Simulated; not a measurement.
# How methods differ on SiH2S (SMILES [SiH]S)

The species is SiH2S (4 atoms), meant as a singlet with charge 0. As SMILES, `[SiH]S`. The coordinates come from a PBE0-D4/def2-TZVP relaxation.

```
atom    x (Å)    y (Å)    z (Å)
  Si  -0.2628  -1.0744   0.1611
   S   0.1905   0.9588  -0.2066
   H   1.0175  -1.1908   0.9814
   H  -0.8897   1.2460  -0.9562
```

Quantity: the electronic atomisation energy, in eV. The values are calculated. Electronic energies at fixed atoms, without zero-point motion or spin-orbit coupling.

```json
{"level": "BLYP/STO-3G", "kind": "GGA", "program": "unnamed code", "value (eV)": "14.46", "less FCI/STO-3G": "+2.59", "CPU time (all runs)": "1.5 s"}
{"level": "wB97M-V/STO-3G", "kind": "range-separated hybrid", "program": "unnamed code", "value (eV)": "14.52", "less FCI/STO-3G": "+2.65", "CPU time (all runs)": "17 s"}
{"level": "B2PLYP/STO-3G", "kind": "double hybrid", "program": "unnamed code", "value (eV)": "13.14", "less FCI/STO-3G": "+1.27", "CPU time (all runs)": "1.7 s"}
{"level": "RPA@PBE/STO-3G", "kind": "RPA", "program": "unnamed code", "value (eV)": "11.45", "less FCI/STO-3G": "-0.42", "CPU time (all runs)": "2.4 s"}
{"level": "MP2/STO-3G", "kind": "perturbation theory", "program": "unnamed code", "value (eV)": "11.31", "less FCI/STO-3G": "-0.56", "CPU time (all runs)": "0.28 s"}
{"level": "BCCD(T)/STO-3G", "kind": "coupled cluster or CI", "program": "unnamed code", "value (eV)": "11.86", "less FCI/STO-3G": "-0.01", "CPU time (all runs)": "0.58 s"}
{"level": "CCSDT/STO-3G", "kind": "coupled cluster or CI", "program": "unnamed code", "value (eV)": "11.87", "less FCI/STO-3G": "0.00", "CPU time (all runs)": "0.93 s"}
{"level": "FCI/STO-3G", "kind": "exact in the basis", "program": "unnamed code", "value (eV)": "11.87", "less FCI/STO-3G": "0.00", "CPU time (all runs)": "0.46 s"}
```

FCI/STO-3G is exact within its basis and frozen core, so for wave-function methods in that basis the difference is their error; functionals converge differently with the basis, so for them it is only a difference. The values span 11.31 to 14.52 eV. All rows use very small basis sets, so none should be taken for the real molecule's value. Times are those of the runs behind each value, whatever else they computed, on shared processors: orders of magnitude only.

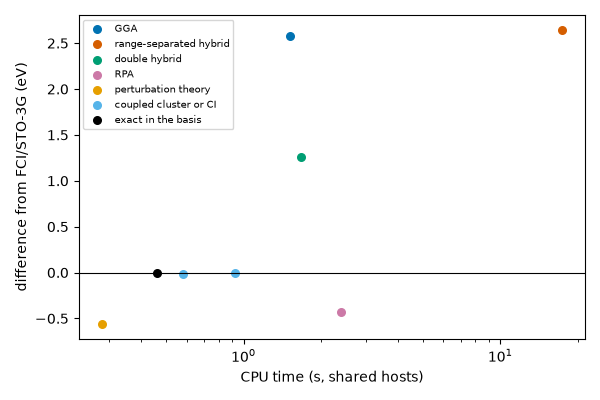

Difference from FCI/STO-3G against processor time, one point a level.

Hardware for the timed runs behind this: one thread of AMD EPYC 7R43 (Zen 3). The hosts were shared, and the program was a development build.
